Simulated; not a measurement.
Cu₂Te: single-point calculation

The run: single-point calculation of Cu₂Te (Fm-3m, 3 atoms in the cell). Method and program: DFT, PBEsol, plane waves, PAW, no spin polarisation.

The structure was built on a prototype by a generator. The geometry comes from this level: r2SCAN. It belongs to a series of runs on one base structure; here: drawn settings. Figures and captions count atoms from 1; the log counts them from 0 in places.

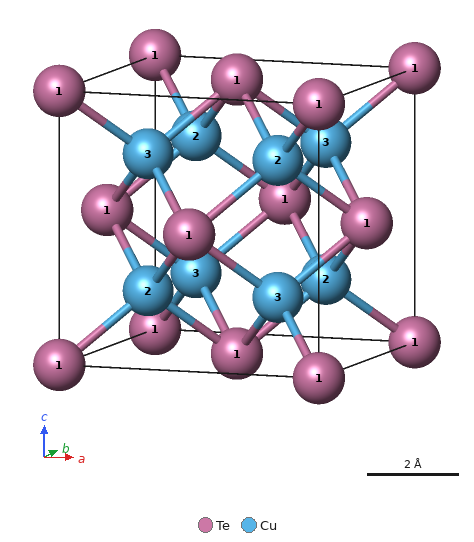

Fig. 1: The structure (ball-and-stick view of the cell 4 times as large as that of the calculation, set on its symmetry axes, seen slightly off an axis; atoms are numbered from 1 in the order of the input).

## Input file
```yaml
crystal:
  lattice:
    - [0.0, 3.0595730744, 3.0595730744]
    - [3.0595730744, 0.0, 3.0595730744]
    - [3.0595730744, 3.0595730744, 0.0]
  atoms:
    - { symbol: Te, position: [0.0, 0.0, 0.0] }
    - { symbol: Cu, position: [0.25, 0.25, 0.25] }
    - { symbol: Cu, position: [0.75, 0.75, 0.75] }
kpoints:
  mp_grid: { grid: [4, 4, 4] }
hamiltonian:
  xc: pbesol
scf:
  occupations: { method: fermi_dirac, width: 0.02 }
output:
  optics:
    e_range: [0, 30]
    de: 0.05
    sigma: 0.4
    scissors: 0
    scheme: gaussian
    drude_damping: 0.02
    bands: { spectra_wanted_up_to: 30 }
```

Command:
```bash
dft run input.yaml --threads 4 --pin off --max-ram 3686MiB --backend cpu --events-out ev --progress --plain --runs-dir out
```

## Output
```
Engine: dft, aarch64-unknown-linux-gnu
Pseudopotentials: kind: paw
Pseudopotential: Te, paw, valence charge 16, recommended cutoff 420 eV (normal), Te.paw
Pseudopotential: Cu, paw, valence charge 19, recommended cutoff 420 eV (normal), Cu.paw
Functional definition: PBEsol
  exchange = pbesol_x
  correlation = pbesol_c
Crystal: 3 atoms, lattice volume = 57.281 Å³
Basis set: ecut = 420 eV, 1139 PW (Γ)
Bands: 33, of which v1, the nominal top of the filled ones, is band 27 counted from 1 (26 counted from 0)
Symmetry: 48 space group operations
Space group: Fm-3m (ITA 225), of the structure as read, at distance tolerance 3.9e-5 Å
k-points: 8 of 64
Non-local potential: Te, projectors of the file, l = 0: 2, l = 1: 2, l = 2: 2, l = 3: 2
Non-local potential: Cu, projectors of the file, l = 0: 3, l = 1: 2, l = 2: 3, l = 3: 1
PAW form: soft (Blöchl's): semilocal exchange-correlation on the pseudo side does not see the compensation charge
PAW frozen core: Te, regenerated for the run's functional, and the local potential with it (the file was generated under x = pbe(κ = 0.804, μ = 0.2195149727645171), c = pbe(β = 0.06672455060314922))
PAW frozen core: Cu, regenerated for the run's functional, and the local potential with it (the file was generated under x = pbe(κ = 0.804, μ = 0.2195149727645171), c = pbe(β = 0.06672455060314922))
PAW one-centre angular grid: Te, 590 points (default); XC on 64 Gauss nodes
PAW one-centre angular grid: Cu, 590 points (default); XC on 64 Gauss nodes
Initial density: superposition of atomic densities (neutral atoms: chi_scale 0, normalization atom), corrected by the library's trained network
Initial wavefunctions: pseudopotential atomic-orbital guess
Functional: x = pbesol(κ = 0.804, μ = 0.12345679012345678), c = pbesol(β = 0.046)
SCF iter   1: F=—  HF=-20078.411798 eV  |F-HF|=—  |Δ(HF+E_count)|=         —  Δρ=1.25e-2  dr2=5.48e-2  ethr=1.77e-3  ⟨swp⟩=5.9  Hψ=1069  notcnv=0
preconditioner: auto → LDOS  [insulator: Δε(μ)=0.198 eV  Ē_g=8.806 eV  σ=0.020 eV  W_gap=0.50  n_scr=14 (ndim 8)  ℏωp=26.0 eV  f_vac=0.084  D(μ)=1.57/eV (n_scr^D=14)  ε∞_Penn≈9.7  β→1.0]
SCF iter   2: F=—  HF=-20078.504756 eV  |F-HF|=—  |Δ(HF+E_count)|=   9.30e-2  Δρ=3.70e-2  dr2=4.29e-1  ethr=1.02e-4  ⟨swp⟩=2.9  Hψ=598  notcnv=0  defer=10
SCF iter   3: F=—  HF=-20078.400749 eV  |F-HF|=—  |Δ(HF+E_count)|=   1.04e-1  Δρ=3.90e-3  dr2=5.18e-3  ethr=1.02e-4  ⟨swp⟩=2.5  Hψ=519  notcnv=0  defer=10
SCF iter   4: F=—  HF=-20078.399432 eV  |F-HF|=—  |Δ(HF+E_count)|=   1.32e-3  Δρ=3.00e-4  dr2=3.36e-5  ethr=9.59e-6  ⟨swp⟩=2.0  Hψ=445  notcnv=0  defer=10
SCF iter   5: F=—  HF=-20078.399424 eV  |F-HF|=—  |Δ(HF+E_count)|=   7.17e-6  Δρ=4.52e-5  dr2=6.12e-7  ethr=6.22e-8  ⟨swp⟩=2.4  Hψ=380  notcnv=0  defer=10
SCF iter   6: F=—  HF=-20078.399432 eV  |F-HF|=—  |Δ(HF+E_count)|=   7.94e-6  Δρ=1.05e-5  dr2=3.43e-8  ethr=1.13e-9  ⟨swp⟩=2.0  Hψ=378  notcnv=0  defer=10
SCF iter   7: F=—  HF=-20078.399432 eV  |F-HF|=—  |Δ(HF+E_count)|=   2.81e-9  Δρ=1.26e-6  dr2=6.17e-10  ethr=6.35e-11  ⟨swp⟩=2.0  Hψ=346  notcnv=0  defer=10
SCF iter   8: F=-20078.399432 eV  HF=-20078.399432 eV  |F-HF|=3.64e-12  |Δ(HF+E_count)|=  1.46e-11  Δρ=1.02e-7  dr2=3.05e-12  ethr=1.00e-12  ⟨swp⟩=6.2  Hψ=1122  notcnv=0
SCF 1 converged in 8 iterations: F = -20078.399432 eV  dr2 = 3.05e-12
  greatest PAW one-centre occupation: 1.000 electrons in one spin orbital (limit 2), on the Cu atom at site 2 (counted from 0), in its partial waves of l = 0
```

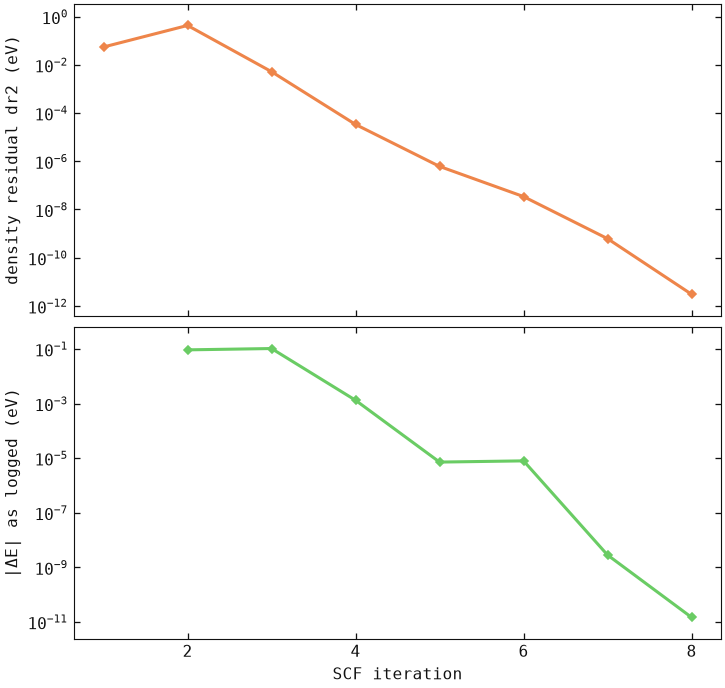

Fig. 2: Convergence of the self-consistent field: density residual dr2 and size of the energy change against the SCF iteration. The residual comes down, with one marked jump up, by a factor of about 8, at step 2.

```
NSCF: frozen V_eff on 8 k-points
Optics k sum: 0 of 8 k-points
Optics k sum: 1 of 8 k-points
Optics k sum: 2 of 8 k-points
Optics k sum: 3 of 8 k-points
Optics k sum: 4 of 8 k-points
Optics k sum: 5 of 8 k-points
Optics k sum: 6 of 8 k-points
Optics k sum: 7 of 8 k-points
Optics k sum: 8 of 8 k-points
Optics k sum: 0 of 8 k-points
Optics k sum: 1 of 8 k-points
Optics k sum: 2 of 8 k-points
Optics k sum: 3 of 8 k-points
Optics k sum: 4 of 8 k-points
Optics k sum: 5 of 8 k-points
Optics k sum: 6 of 8 k-points
Optics k sum: 7 of 8 k-points
Optics k sum: 8 of 8 k-points
Optics k sum: 0 of 8 k-points
Optics k sum: 1 of 8 k-points
Optics k sum: 2 of 8 k-points
Optics k sum: 3 of 8 k-points
Optics k sum: 4 of 8 k-points
Optics k sum: 5 of 8 k-points
Optics k sum: 6 of 8 k-points
Optics k sum: 7 of 8 k-points
Optics k sum: 8 of 8 k-points
Optics k sum: 0 of 8 k-points
Optics k sum: 1 of 8 k-points
Optics k sum: 2 of 8 k-points
Optics k sum: 3 of 8 k-points
Optics k sum: 4 of 8 k-points
Optics k sum: 5 of 8 k-points
Optics k sum: 6 of 8 k-points
Optics k sum: 7 of 8 k-points
Optics k sum: 8 of 8 k-points
Optics k sum: 0 of 8 k-points
Optics k sum: 1 of 8 k-points
Optics k sum: 2 of 8 k-points
Optics k sum: 3 of 8 k-points
Optics k sum: 4 of 8 k-points
Optics k sum: 5 of 8 k-points
Optics k sum: 6 of 8 k-points
Optics k sum: 7 of 8 k-points
Optics k sum: 8 of 8 k-points
output.optics: what the bands over the 81 summed would add to eps1, eps2 and the energy-loss function is held between a lower and an upper bound (6 Lanczos steps). eps1, eps2 and their loss function (loss_summed_bands) are given on every row as the summed bands alone make them. Along an axis, on a row where the two bounds hold the loss function to about 1 % of the greater of itself and 0.5 % of |1/eps|, its cell (loss_completed) is given, with the completed eps1 and eps2 that it is formed of (a cell that is left empty reads nan in the table and null in the record). The two bounds hold it so along every axis on all 600 rows up to 30.000 eV. The run works to bound the rows up to 30.000 eV and no higher ones: a peak of the loss function over that energy may be left empty with no warning. To have the run work for it, set output.optics.bands.spectra_wanted_up_to to a higher energy. perfect_screening_sum, loss_f_sum_n_eff and, beside carriers, perfect_screening_limit are those of loss_summed_bands: over the bounded function the two sums would run over rows that are not all bounded, and lack what the bands left out lay past the top of the energy grid. Bounded is said of the bands left out alone, which are those that the basis at basis.ecutwfc holds: it says nothing of that cutoff, of the k-point mesh, of what the sum inside its cells errs by (eps2_relative_error), of the factors of all_electron_strengths, nor of how far the SCF is converged. The bands left out are taken at the k-points, and what their mean over the points' cells stands off that by is in neither bound: the run's estimate of it, which the test of a row counts in, is 0.06 % of |eps| at the most among the values given; where the mean stood off by over 0.5 % the points' spread read 0.1 to 3 times that
SCF converged after 8 iterations
Free energy (F): -20078.399432 eV
Harris-Foulkes:  -20078.399432 eV  (|F-HF|=3.64e-12)
Internal energy: -20078.397644 eV  (E = F + TS)
E sigma→0 (E₀):  -20078.398538 eV
Entropy (-TS):   -0.001789 eV (-0.596 meV/atom)
Fermi energy:    12.719446 eV
--- Per-component energies (eV) ---
  E_band       = -1096.365403
  E_kinetic    = 783.184692
  E_local      = -10979.274636  (includes V_loc(G=0)·N_el)
  E_nonlocal   = 497.105167
  E_hartree    = 5124.765307
  E_xc         = -298.686078
  E_vxc        = -331.441582  (∫ρ·V_xc dr)
  E_paw        = -7857.274853  (= ΣΔE_a)
  E_vpaw       = -1315.470261  (= ΣTr[D̂ρ^β])
  E_aug_tail   = 0.000409  (compensation charges beyond the density's cutoff)
  E_ewald      = -7349.004871
  E_core_change = 0.787220  (= ΣΔE_core)
  E_smearing   = -0.001789  (= −TS)
  E_closure    = -0.000000  (closes the sum)
  Σ components = -20078.399432   (vs F -20078.399432, Δ=0.00e0)
--- Band table (eV; the first three rows and the last of 8) ---
  k-point 0: bands = ["-99.8045", "-99.8036", "-57.3600", "-57.3600", "-57.3600", "-57.3549", "-57.3549", "-57.3549", "-24.9930", "-24.9930", "-24.9930", "-24.9765", "-24.9765", "-0.9724", "7.7190", "7.7190", "7.7190", "8.9505", "8.9505", "9.8842", "9.8842", "9.8842", "10.2066", "10.2066", "12.5456", "12.8276", "12.8276", "12.8276", "14.9571", "14.9571", "14.9571", "16.9848", "20.3324"]
  k-point 1: bands = ["-99.8043", "-99.8037", "-57.3593", "-57.3593", "-57.3593", "-57.3556", "-57.3556", "-57.3556", "-24.9930", "-24.9926", "-24.9926", "-24.9764", "-24.9764", "-0.5508", "6.7511", "7.8035", "7.8035", "9.0899", "9.0899", "9.6914", "9.7562", "9.7562", "9.9577", "9.9577", "10.4696", "12.2197", "12.2197", "12.9909", "15.9281", "15.9281", "16.5958", "18.4125", "19.3588"]
  k-point 2: bands = ["-99.8040", "-99.8040", "-57.3575", "-57.3574", "-57.3574", "-57.3574", "-57.3574", "-57.3574", "-24.9930", "-24.9921", "-24.9921", "-24.9763", "-24.9763", "-0.0087", "5.6064", "7.8948", "7.8948", "9.4038", "9.4038", "9.5086", "9.5668", "9.5668", "9.5838", "9.5838", "9.6914", "11.9276", "11.9276", "12.7197", "15.9701", "15.9701", "17.9007", "19.9966", "21.7315"]
  k-point 7: bands = ["-99.8040", "-99.8040", "-57.3608", "-57.3607", "-57.3574", "-57.3574", "-57.3542", "-57.3542", "-24.9927", "-24.9927", "-24.9912", "-24.9766", "-24.9758", "0.3463", "6.4058", "6.4058", "7.8803", "9.1423", "9.2213", "9.2213", "9.5957", "9.5957", "9.7306", "9.7882", "9.8529", "10.4051", "10.4051", "16.0503", "16.0503", "16.5228", "16.6694", "21.9504", "21.9504"]
```

## File optics_head.txt
```
# E[eV]	eps2_interband_xx	eps2_interband_yy	eps2_interband_zz	eps2_interband_xy	eps2_interband_xz	eps2_interband_yz	eps1_interband_xx	eps1_interband_yy	eps1_interband_zz	eps1_interband_xy	eps1_interband_xz	eps1_interband_yz	eps2_xx	eps2_yy	eps2_zz	eps2_xy	eps2_xz	eps2_yz	eps1_xx	eps1_yy	eps1_zz	eps1
# format = dft-optics/6
# intraband_term = drude
# n_periodic_directions = 3
# eps1_interband_at_0(xx yy zz xy xz yz) = 32.933026 32.933026 32.933026 -0.000000 0.000000 -0.000000
# eps1_interband_at_0_completed(xx yy zz) = 32.989379 32.989379 32.989379
# k_sum = mesh_cells
# eps2_relative_error = 0.0005
# drude_weight_relative_error = 0.0763
# eps1_interband_at_0_relative_error = 0.0048
# f_sum_interband_n_eff(xx yy zz) = 29.596714 29.596714 29.596714
# f_sum_interband_n_eff_momentum_only(xx yy zz) = 13.614013 13.614013 13.614013
# fermi_ev = 12.782858
# fermi_mp_grid = 4 4 4
# fermi_mp_shift = 0 0 0
# occupation_method = fermi_dirac
# smearing_width_ev = 2e-2
# drude_damping_ev = 2e-2
# drude_plasma_energy_squared_ev2(xx yy zz xy xz yz) = 0.726993 0.726993 0.726993 0.000000 0.000000 0.000000
# drude_plasma_energy_ev(xx yy zz) = 0.852639 0.852639 0.852639
# f_sum_intraband_n_eff(xx yy zz) = 0.030201 0.030201 0.030201
# unresolved_interband_energy_squared_ev2(xx yy zz xy xz yz) = 0.000000 0.000000 0.000000 0.000000 0.000000 0.000000
# f_sum_unresolved_interband_n_eff(xx yy zz) = 0.000000 0.000000 0.000000
# f_sum_n_eff(xx yy zz) = 29.626915 29.626915 29.626915 of n_electrons = 54.000000
# loss_f_sum_n_eff(xx yy zz) = 29.626406 29.626406 29.626406
# perfect_screening_sum(xx yy zz) = 1.000000 1.000000 1.000000
# perfect_screening_sum_on_rows(xx yy zz) = 1.008960 1.008960 1.008960
# perfect_screening_limit(xx yy zz) = 1.000000 1.000000 1.000000
# the maxima of the summed bands' own loss function (the loss_summed_bands columns) are measured between the rows too: peak_sampling_summed_bands says what part of their heights the rows count for, and missed_extrema_summed_bands lists those of which they count for under four fifths, the half width
# peak_sampling_summed_bands_xx(least_part_sampled least_sampled_at_ev n_extrema n_missed) = 9.884673e-1 0.14830916939107874 12 0
# peak_sampling_summed_bands_yy(least_part_sampled least_sampled_at_ev n_extrema n_missed) = 9.884673e-1 0.14830916939107872 12 0
# peak_sampling_summed_bands_zz(least_part_sampled least_sampled_at_ev n_extrema n_missed) = 9.884673e-1 0.14830916939107874 12 0
# peak_sampling_completed and missed_extrema_completed say the same of the loss function that is bounded in the bands left out (the loss_completed columns), of its maxima between two points that are bounded alone
# peak_sampling_completed_xx(least_part_sampled least_sampled_at_ev n_extrema n_missed) = 9.866656e-1 0.14818245679293698 12 0
# peak_sampling_completed_yy(least_part_sampled least_sampled_at_ev n_extrema n_missed) = 9.866656e-1 0.14818245679293696 12 0
# peak_sampling_completed_zz(least_part_sampled least_sampled_at_ev n_extrema n_missed) = 9.866656e-1 0.148182456792937 12 0
# n_bands = 81
# n_bands_set_by = photon_energy
# the loss_summed_bands columns' heights are not shown to be converged in n_bands (drawn for output.optics.bands)
# valid_up_to_ev = 40.402267
# evaluated_top_ev = 162.550000
# all_electron_strengths = true
# band_completion = completed
# the eps1, eps2 and loss_summed_bands columns, and eps_inf_summed_bands or eps1_interband_at_0, are the summed bands' own on every row. eps_inf is eps_inf_completed where that is given along all three axes. loss_summed_bands is the loss function of that eps1 and eps2 (beside carriers the total's).
# response = whole
# tolerance = 0.01
# method = lanczos_chains
# lanczos_steps = 6
# chains_run = together
# ended_by = wanted_rows_settled
# boundable_up_to_ev = 40.402267
# wanted_up_to_ev = 30.000000
# the run works to bound the rows up to wanted_up_to_ev and no higher ones, so that a peak of the completed columns over that energy may read nan with no warning: a higher spectra_wanted_up_to under output.optics.bands (a deck at auto types it in the place of auto) has the run work for it too
# change_inside_cells = 0.0006 (estimated)
# the bands left out are taken at the k-points, and what their mean over the points' cells stands off that by is in neither bound: this much, as a part of |eps| at the most among the values given, which the test of a row counts in (under method = linear_solves it holds an estimate of how far a sum a
# bound_at_0(xx yy zz) = bounded bounded bounded
# rows_by_bound_xx(bounded bounds_too_wide limited_by_band_error limited_by_mesh_spread above_boundable_range not_finite) = 600 0 0 0 0 0
# rows_by_bound_yy(bounded bounds_too_wide limited_by_band_error limited_by_mesh_spread above_boundable_range not_finite) = 600 0 0 0 0 0
# rows_by_bound_zz(bounded bounds_too_wide limited_by_band_error limited_by_mesh_spread above_boundable_range not_finite) = 600 0 0 0 0 0
# bounded_ranges_ev_xx = 0.050000-30.000000
# bounded_ranges_ev_yy = 0.050000-30.000000
# bounded_ranges_ev_zz = 0.050000-30.000000
```

## Results in brief

```tsv
quantity	value
outcome	converged
space group (tolerance 0.01 Å)	Fm-3m (225)
electrons treated	54
free energy	−20078.3994 eV
Fermi energy	12.719 eV
band gap	none (metallic)
hardware	4 threads of Arm Neoverse V1, 24 GiB of memory available, shared host
wall time	20 s (CPU time 66 s)
peak memory	0.63 GiB
```

## Notes

Settings chosen away from the usual ones: drawn settings. Warnings of the run: the optical spectrum is taken on partly filled bands.
